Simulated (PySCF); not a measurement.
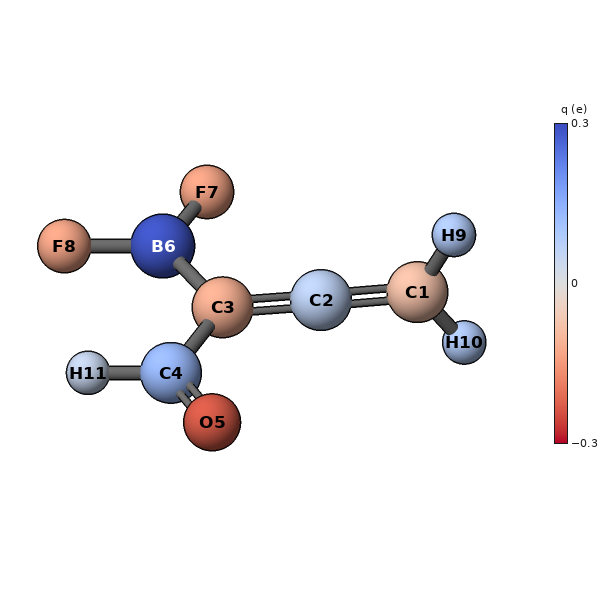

Atoms are coloured by their Hirshfeld charges. The geometry was computed by an optimisation with PBE0-D3(BJ)/def2-SVP. No frequency run is at hand to confirm it as a minimum. Method: PBE0/6-31G, gas phase (PySCF 2.14.0).

Give the Hirshfeld charges atom by atom.

```
atom  value (e)
  C1      −0.08
  C2       0.06
  C3      −0.11
  C4       0.12
  O5      −0.23
  B6       0.28
  F7      −0.13
  F8      −0.13
  H9       0.08
 H10       0.08
 H11       0.04
```

Time and hardware: the PBE0/6-31G NMR shielding run behind this (11 atoms in its input) took 11 s on one thread of Arm Neoverse N1, with a peak memory of 0.49 GiB. The host was shared with other jobs, which can slow a run.
